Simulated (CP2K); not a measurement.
# C3H3Cl (SMILES ClC1=CC1): PZ81/aug-QZV2P-GTH (core potential, ngrids 4, resp radii CAMBRIDGE)

What is the energy difference between two shapes of C3H3Cl at PZ81/aug-QZV2P-GTH (core potential, ngrids 4, resp radii CAMBRIDGE)? 

Program for the calculation: CP2K 2026.2.

2 further runs of the same task are left out: 2 set aside as unsound or not needed.

## Step 1: Starting point

C3H3Cl has 7 atoms, charge 0, and is taken as a singlet. As SMILES, `ClC1=CC1`. The shape is that of a GFN2-xTB optimisation.

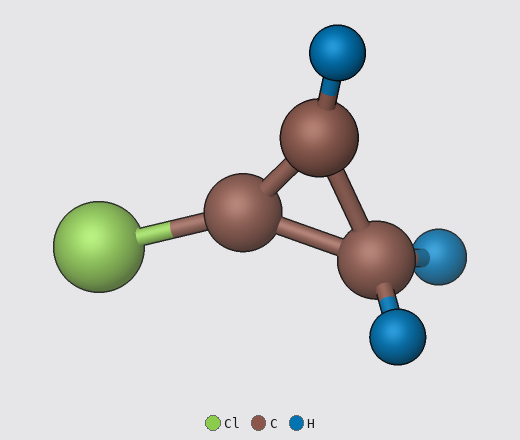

The structure, seen from a chosen angle (chlorine green, carbon brown, hydrogen blue).

## Step 2: The charge distribution at PZ81/aug-QZV2P-GTH (core potential, ngrids 4, resp radii CAMBRIDGE)

File molecule.pdb:

```
HETATM    1 Cl   MOL A   1      -1.617  -1.812  -0.312  1.00  0.00          CL
HETATM    2 C    MOL A   1      -0.420  -0.672  -0.033  1.00  0.00           C
HETATM    3 C    MOL A   1       0.750  -0.345   0.426  1.00  0.00           C
HETATM    4 C    MOL A   1      -0.061   0.768  -0.211  1.00  0.00           C
HETATM    5 H    MOL A   1       1.663  -0.592   0.905  1.00  0.00           H
HETATM    6 H    MOL A   1      -0.527   1.518   0.418  1.00  0.00           H
HETATM    7 H    MOL A   1       0.212   1.134  -1.194  1.00  0.00           H
END
```

File run.inp:

```
&FORCE_EVAL
    METHOD QUICKSTEP
    &DFT
        BASIS_SET_FILE_NAME GTH_BASIS_SETS
        POTENTIAL_FILE_NAME GTH_POTENTIALS
        &QS
            METHOD GPW
            EPS_DEFAULT 1.0E-10
        &END QS
        &MGRID
            CUTOFF 320
            REL_CUTOFF 40
            NGRIDS 4
        &END MGRID
        &POISSON
            PERIODIC NONE
            POISSON_SOLVER MULTIPOLE
        &END POISSON
        &SCF
            SCF_GUESS ATOMIC
            EPS_SCF 1.0E-06
            MAX_SCF 150
            ADDED_MOS 3
            &DIAGONALIZATION
                ALGORITHM STANDARD
            &END DIAGONALIZATION
            &MIXING
                METHOD PULAY_MIXING
                ALPHA 0.2
                NBUFFER 4
            &END MIXING
        &END SCF
        &XC
            &XC_FUNCTIONAL
                &LDA_X
                &END LDA_X
                &LDA_C_PZ
                &END LDA_C_PZ
            &END XC_FUNCTIONAL
        &END XC
        &LOCALIZE
            METHOD JACOBI
            OPERATOR BERRY
            EPS_LOCALIZATION 1.0E-5
            &PRINT
                &WANNIER_CENTERS
                    IONS+CENTERS T
                    FILENAME =centres.xyz
                &END WANNIER_CENTERS
                &WANNIER_SPREADS
                    FILENAME =spreads.txt
                &END WANNIER_SPREADS
            &END PRINT
        &END LOCALIZE
        &PRINT
            &MOMENTS
                PERIODIC F
                REFERENCE COM
                MAX_MOMENT 2
            &END MOMENTS
            &MO ON
                ENERGIES T
                OCCUPATION_NUMBERS T
                NDIGITS 6
                &EACH
                    QS_SCF 0
                &END EACH
                ADD_LAST NUMERIC
            &END MO
            &HIRSHFELD OFF
            &END HIRSHFELD
        &END PRINT
    &END DFT
    &SUBSYS
        &CELL
            ABC 11.9 11.9 10.7
            PERIODIC NONE
        &END CELL
        &TOPOLOGY
            COORD_FILE_NAME molecule.pdb
            COORD_FILE_FORMAT PDB
            CONN_FILE_FORMAT OFF
            &CENTER_COORDINATES
            &END CENTER_COORDINATES
        &END TOPOLOGY
        &KIND Cl
            BASIS_SET aug-QZV2P-GTH-q7
            POTENTIAL GTH-PADE-q7
        &END KIND
        &KIND C
            BASIS_SET aug-QZV2P-GTH-q4
            POTENTIAL GTH-PADE-q4
        &END KIND
        &KIND H
            BASIS_SET aug-QZV2P-GTH-q1
            POTENTIAL GTH-PADE-q1
        &END KIND
    &END SUBSYS
    &PROPERTIES
        &RESP
            STRIDE 2
            &SPHERE_SAMPLING
                AUTO_VDW_RADII_TABLE CAMBRIDGE
                AUTO_RMIN_SCALE 1.0
                AUTO_RMAX_SCALE 2.0
            &END SPHERE_SAMPLING
        &END RESP
    &END PROPERTIES
    &PRINT
        &FORCES ON
        &END FORCES
    &END PRINT
&END FORCE_EVAL

&GLOBAL
    PROJECT run
    RUN_TYPE ENERGY_FORCE
    PRINT_LEVEL MEDIUM
&END GLOBAL
```

On the command line:

```sh
$ OMP_NUM_THREADS=1 cp2k.psmp -i run.inp -o run.out
```

Standard output:

```text
CP2K| version string:                                       CP2K version 2026.2
[...]
 GLOBAL| Method name                                                        CP2K
[...]
 GLOBAL| Run type                                                   ENERGY_FORCE
[...]
 DFT| Spin restricted Kohn-Sham (RKS) calculation                            RKS
 DFT| Multiplicity                                                             1
[...]
 DFT| Charge                                                                   0
[...]
 FUNCTIONAL| LDA_X:
[...]
 FUNCTIONAL| LDA_C_PZ:
[...]
 QS| Method:                                                                 GPW
[...]
 QS| Density cutoff [a.u.]:                                                160.0
[...]
 QS| Relative density cutoff [a.u.]:                                        20.0
[...]
                             - Atoms:                                          7
[...]
                             - Spherical basis functions:                    162
[...]
 Number of electrons:                                                         22
[...]
     1 NoMix/Diag. 0.20E+00    0.6     1.06262508       -33.5701842663 -3.36E+01
[...]
    32 Pulay/Diag. 0.20E+00    0.9     0.00000088       -33.7305158906 -3.79E-07
  *** SCF run converged in    32 steps ***
[...]
  Overlap energy of the core charge distribution:               0.00000700825997
  Self energy of the core charge distribution:                -76.76218516604239
  Core Hamiltonian energy:                                     21.49432446891037
  Hartree energy:                                              30.52795542379194
  Exchange-correlation energy:                                 -8.99061762548757
  Total energy:                                               -33.73051589056767
[...]
                     Mulliken Population Analysis
 #  Atom  Element  Kind  Atomic population                           Net charge
       1     CL       1          6.896939                              0.103061
       2     C        2          3.930730                              0.069270
       3     C        2          4.220718                             -0.220718
       4     C        2          4.355767                             -0.355767
       5     H        3          0.849424                              0.150576
       6     H        3          0.873212                              0.126788
       7     H        3          0.873211                              0.126789
 # Total charge                             22.000000                 -0.000000
[...]
  Dipole moment [Debye]
    X=  0.7728420E+00 Y=  0.3839696E+00 Z=  0.2634742E+00  Total=      0.9022948
  Quadrupole moment [Debye*Angstrom]
[...]
 ENERGY| Total FORCE_EVAL ( QS ) energy [hartree]            -33.730516444419877
 FORCES| Atomic forces [hartree/bohr]
 FORCES|   Atom     x               y               z               |f|
 FORCES|      1  1.86586423E-03  1.15914257E-04  8.49676185E-04   2.05349338E-03
 FORCES|      2  1.15362348E-02  1.12577490E-02  2.55317490E-03   1.63199365E-02
 FORCES|      3 -2.57962180E-02 -2.73094514E-03 -1.12116232E-02   2.82595721E-02
 FORCES|      4 -1.91037538E-03 -1.27115950E-02  2.23727985E-03   1.30475899E-02
 FORCES|      5  1.54004611E-02 -4.07474114E-03  8.01033090E-03   1.78309595E-02
 FORCES|      6 -4.20549840E-03  5.92744642E-03  6.74866943E-03   9.91793209E-03
 FORCES|      7  3.17738502E-03  2.20946659E-03 -9.29377385E-03   1.00673606E-02
 FORCES| Sum     6.78533169E-05 -6.70499153E-06 -1.06265740E-04
 FORCES| Total atomic force                                       1.26259404E-04
[...]
```

It also wrote centres.xyz:

```text
18
 Particles+Wannier centers. Iteration:1_0
 CL         4.3100000000        4.2850000000        5.1825000000
  C         5.5070000000        5.4250000000        5.4615000000
  C         6.6770000000        5.7520000000        5.9205000000
  C         5.8660000000        6.8650000000        5.2835000000
  H         7.5900000000        5.5050000000        6.3995000000
  H         5.4000000000        7.6150000000        5.9125000000
  H         6.1390000000        7.2310000000        4.3005000000
  X         4.4891478669        3.9086977333       -5.3459406252
  X        -4.6249792453        5.6024763338       -4.4694428587
  X        -5.8474477452       -4.7911521207        4.6192229473
  X        -5.5033686266       -5.4800648139       -5.0675048364
  X         4.8889310596        4.8338540002        5.3203348631
  X         5.5542406197       -4.5297175992       -4.9887168740
  X         3.9914645300        4.4886719072       -5.3110895575
  X         4.3132393354        4.3344666084        4.7597516268
  X        -5.6652490048        5.4164997569       -5.2482277635
  X         5.4811170734       -5.7190609747        5.2724878354
  X        -5.9181158381        5.5467845681       -4.7046900585
```

It also wrote spreads.txt:

```text
11
1_0
     1      3.14035909      3.00466453
     2      2.31882527      2.24485004
     3      2.44267629      2.35725019
     4      3.09143082      2.96169469
     5      2.63502442      2.54021069
     6      2.43661203      2.35511897
     7      3.40113783      3.24106647
     8      3.48136139      3.30686287
     9      3.25127979      3.10669215
    10      2.97088464      2.84715705
    11      3.27668092      3.12603897
 Total    32.4462724828   31.0916066153
```

Run time: 29 s. Hardware: 1 thread of Arm Neoverse V2, shared host; peak memory 1.1 GiB.

Atomic charges (e):

```
atom  Mulliken     ESP
 Cl1    +0.103  -0.020
  C2    +0.069  +0.030
  C3    -0.221  -0.187
  C4    -0.356  -0.162
  H5    +0.151  +0.171
  H6    +0.127  +0.084
  H7    +0.127  +0.084
```

## Step 3: The distorted shape

File molecule.pdb:

```
HETATM    1 Cl   MOL A   1      -1.642  -1.837  -0.275  1.00  0.00          CL
HETATM    2 C    MOL A   1      -0.445  -0.686  -0.032  1.00  0.00           C
HETATM    3 C    MOL A   1       0.775  -0.338   0.401  1.00  0.00           C
HETATM    4 C    MOL A   1      -0.055   0.766  -0.206  1.00  0.00           C
HETATM    5 H    MOL A   1       1.685  -0.589   0.926  1.00  0.00           H
HETATM    6 H    MOL A   1      -0.529   1.494   0.424  1.00  0.00           H
HETATM    7 H    MOL A   1       0.173   1.140  -1.199  1.00  0.00           H
END
```

File mol.inp:

```
&GLOBAL
  PROJECT_NAME mol
  RUN_TYPE ENERGY_FORCE
  PRINT_LEVEL MEDIUM
&END GLOBAL

&FORCE_EVAL
  METHOD Quickstep
  &DFT
    BASIS_SET_FILE_NAME GTH_BASIS_SETS
    POTENTIAL_FILE_NAME GTH_POTENTIALS
    CHARGE 0
    MULTIPLICITY 1
    &QS
      METHOD GPW
      EPS_DEFAULT 1.0E-10
    &END QS
    &MGRID
      CUTOFF 320
      REL_CUTOFF 40
      NGRIDS 4
    &END MGRID
    ! no periodic images
    &POISSON
      PERIODIC NONE
      POISSON_SOLVER MULTIPOLE
    &END POISSON
    &SCF
      SCF_GUESS ATOMIC
      EPS_SCF 1.0E-06
      MAX_SCF 150
      ADDED_MOS 3
      &DIAGONALIZATION
        ALGORITHM STANDARD
      &END DIAGONALIZATION
      &MIXING
        METHOD PULAY_MIXING
        ALPHA 0.2
        NBUFFER 4
      &END MIXING
    &END SCF
    &XC
      &XC_FUNCTIONAL
        &LDA_X
        &END LDA_X
        &LDA_C_PZ
        &END LDA_C_PZ
      &END XC_FUNCTIONAL
    &END XC
    &LOCALIZE
      METHOD JACOBI
      OPERATOR BERRY
      EPS_LOCALIZATION 1.0E-5
      ! extra output
      &PRINT
        &WANNIER_CENTERS
          IONS+CENTERS T
          FILENAME =centres.xyz
        &END WANNIER_CENTERS
        &WANNIER_SPREADS
          FILENAME =spreads.txt
        &END WANNIER_SPREADS
      &END PRINT
    &END LOCALIZE
    &PRINT
      &MOMENTS
        PERIODIC F
        REFERENCE COM
        MAX_MOMENT 2
      &END MOMENTS
      &MO ON
        ENERGIES T
        OCCUPATION_NUMBERS T
        NDIGITS 6
        &EACH
          QS_SCF 0
        &END EACH
        ADD_LAST NUMERIC
      &END MO
      &HIRSHFELD OFF
      &END HIRSHFELD
    &END PRINT
  &END DFT
  &SUBSYS
    ! box in angstrom
    &CELL
      ABC [angstrom] 11.9 11.9 10.7
      PERIODIC NONE
    &END CELL
    &TOPOLOGY
      COORD_FILE_NAME molecule.pdb
      COORD_FILE_FORMAT PDB
      CONN_FILE_FORMAT OFF
      &CENTER_COORDINATES
      &END CENTER_COORDINATES
    &END TOPOLOGY
    &KIND Cl
      BASIS_SET aug-QZV2P-GTH-q7
      POTENTIAL GTH-PADE-q7
    &END KIND
    &KIND C
      BASIS_SET aug-QZV2P-GTH-q4
      POTENTIAL GTH-PADE-q4
    &END KIND
    &KIND H
      BASIS_SET aug-QZV2P-GTH-q1
      POTENTIAL GTH-PADE-q1
    &END KIND
  &END SUBSYS
  &PROPERTIES
    &RESP
      STRIDE 2
      &SPHERE_SAMPLING
        AUTO_VDW_RADII_TABLE CAMBRIDGE
        AUTO_RMIN_SCALE 1.0
        AUTO_RMAX_SCALE 2.0
      &END SPHERE_SAMPLING
    &END RESP
  &END PROPERTIES
  &PRINT
    &FORCES ON
    &END FORCES
  &END PRINT
&END FORCE_EVAL
```

On the command line:

```sh
$ OMP_NUM_THREADS=1 cp2k.psmp mol.inp > mol.out
```

Standard output:

```text
CP2K| version string:                                       CP2K version 2026.2
[...]
 GLOBAL| Method name                                                        CP2K
[...]
 GLOBAL| Run type                                                   ENERGY_FORCE
[...]
 DFT| Spin restricted Kohn-Sham (RKS) calculation                            RKS
 DFT| Multiplicity                                                             1
[...]
 DFT| Charge                                                                   0
[...]
 FUNCTIONAL| LDA_X:
[...]
 FUNCTIONAL| LDA_C_PZ:
[...]
 QS| Method:                                                                 GPW
[...]
 QS| Density cutoff [a.u.]:                                                160.0
[...]
 QS| Relative density cutoff [a.u.]:                                        20.0
[...]
                             - Atoms:                                          7
[...]
                             - Spherical basis functions:                    162
[...]
 Number of electrons:                                                         22
[...]
     1 NoMix/Diag. 0.20E+00    0.6     1.07135324       -33.5681475682 -3.36E+01
[...]
    37 Pulay/Diag. 0.20E+00    0.9     0.00000033       -33.7271063742 -2.16E-07
  *** SCF run converged in    37 steps ***
[...]
  Overlap energy of the core charge distribution:               0.00000421235222
  Self energy of the core charge distribution:                -76.76218516604239
  Core Hamiltonian energy:                                     21.38598179865885
  Hartree energy:                                              30.60907483529227
  Exchange-correlation energy:                                 -8.95998205444542
  Total energy:                                               -33.72710637418447
[...]
                     Mulliken Population Analysis
 #  Atom  Element  Kind  Atomic population                           Net charge
       1     CL       1          6.891859                              0.108141
       2     C        2          3.946479                              0.053521
       3     C        2          4.212371                             -0.212371
       4     C        2          4.353566                             -0.353566
       5     H        3          0.851229                              0.148771
       6     H        3          0.870652                              0.129348
       7     H        3          0.873844                              0.126156
 # Total charge                             22.000000                 -0.000000
[...]
  Dipole moment [Debye]
    X=  0.6641507E+00 Y=  0.3939577E+00 Z=  0.2761164E+00  Total=      0.8200848
  Quadrupole moment [Debye*Angstrom]
[...]
 ENERGY| Total FORCE_EVAL ( QS ) energy [hartree]            -33.727106802874054
 FORCES| Atomic forces [hartree/bohr]
 FORCES|   Atom     x               y               z               |f|
 FORCES|      1  4.32707437E-03  3.76020633E-03  1.38773165E-03   5.89817967E-03
 FORCES|      2  5.24871751E-02  2.29757717E-02  1.40330029E-02   5.89891075E-02
 FORCES|      3 -5.29332788E-02 -1.94645786E-02 -1.47196476E-02   5.82878190E-02
 FORCES|      4 -5.48297332E-03 -2.09363613E-02 -4.29915251E-03   2.20652880E-02
 FORCES|      5  3.93604819E-03 -6.33889502E-04  4.92122581E-04   4.01702326E-03
 FORCES|      6 -6.18750538E-03  1.22299402E-02  1.16574517E-02   1.79931332E-02
 FORCES|      7  3.83982592E-03  2.12878761E-03 -8.65210721E-03   9.70231720E-03
 FORCES| Sum    -1.36339405E-05  5.98765144E-05 -1.00598472E-04
 FORCES| Total atomic force                                       1.17860655E-04
[...]
```

It also wrote centres.xyz:

```text
18
 Particles+Wannier centers. Iteration:1_0
 CL         4.2865000000        4.2845000000        5.2115000000
  C         5.4835000000        5.4355000000        5.4545000000
  C         6.7035000000        5.7835000000        5.8875000000
  C         5.8735000000        6.8875000000        5.2805000000
  H         7.6135000000        5.5325000000        6.4125000000
  H         5.3995000000        7.6155000000        5.9105000000
  H         6.1015000000        7.2615000000        4.2875000000
  X         3.9663925979        4.4939018713       -5.2900981629
  X        -4.6014074636        5.6321736039       -4.4807721988
  X         5.5593554513       -4.5185901409       -4.9892568520
  X        -5.4818971665       -5.4509710929       -5.0884797692
  X         4.8649435994        4.8422331310        5.3339051107
  X        -5.8679117569       -4.7628477241        4.6101241579
  X         4.4681555534        3.9156076344       -5.3065453114
  X         4.2940927841        4.3245196852        4.7898374684
  X        -5.9099765166        5.5680766501       -4.7265392717
  X         5.4727218694       -5.7092110959        5.2701263996
  X        -5.6639620238        5.4319420219       -5.2729294908
```

It took 34 s on 1 thread of Arm Neoverse V2, shared host; peak memory 1.1 GiB.

Atomic charges (e):

```
atom  Mulliken     ESP
 Cl1    +0.108  -0.008
  C2    +0.054  +0.007
  C3    -0.212  -0.200
  C4    -0.354  -0.125
  H5    +0.149  +0.174
  H6    +0.129  +0.077
  H7    +0.126  +0.075
```

## Step 4: Summary of results

Level: PZ81/aug-QZV2P-GTH (core potential, ngrids 4, resp radii CAMBRIDGE).

```
                                 quantity         value
                first shape: total energy  -33.73052 Eh
               first shape: dipole moment        0.90 D
                 first shape: HOMO energy      -6.15 eV
                 first shape: LUMO energy      -1.47 eV
               first shape: HOMO–LUMO gap       4.68 eV
    first shape: largest force on an atom    1.453 eV/Å
            distorted shape: total energy  -33.72711 Eh
           distorted shape: dipole moment        0.82 D
             distorted shape: HOMO energy      -6.02 eV
             distorted shape: LUMO energy      -1.67 eV
           distorted shape: HOMO–LUMO gap       4.35 eV
distorted shape: largest force on an atom    3.033 eV/Å
   energy change with the atoms displaced      0.093 eV
```

**Reading.** With the atoms displaced the energy rises by 0.09 eV (2.1 kcal/mol). The first shape isn't relaxed at this level, so the change isn't measured from a minimum. The largest force (first shape) is 1.45 eV/Å: the shape isn't a stationary point for this species at this level.
